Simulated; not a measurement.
# Where K sits on Pt(100)

K atoms on one face of a Pt(100) slab of four planes, one for every nine atoms of the outermost plane. The atoms were relaxed with PBE. Deeper planes are drawn paler.

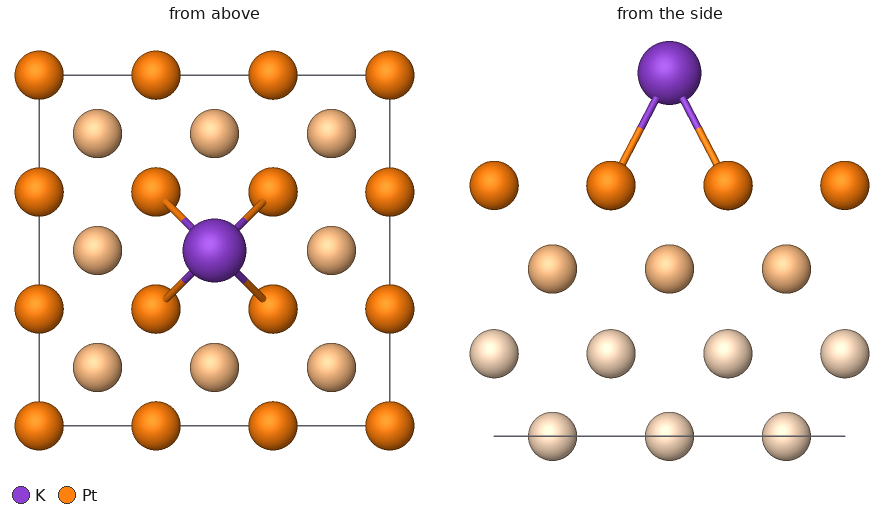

Each K sits in a hollow between four atoms, 2.67 Å above the outermost plane of Pt, with K–Pt distances of 3.32 Å. Whether another site would be lower in energy isn't told by this run.

The run (relaxation of atoms, PBE, KPt36, 37 atoms, k-mesh 4×4×1, cutoff 420 eV) took 14 min on 4 threads of Intel Xeon Platinum 8259CL at 2.50GHz (Skylake/Cascade Lake), shared host.
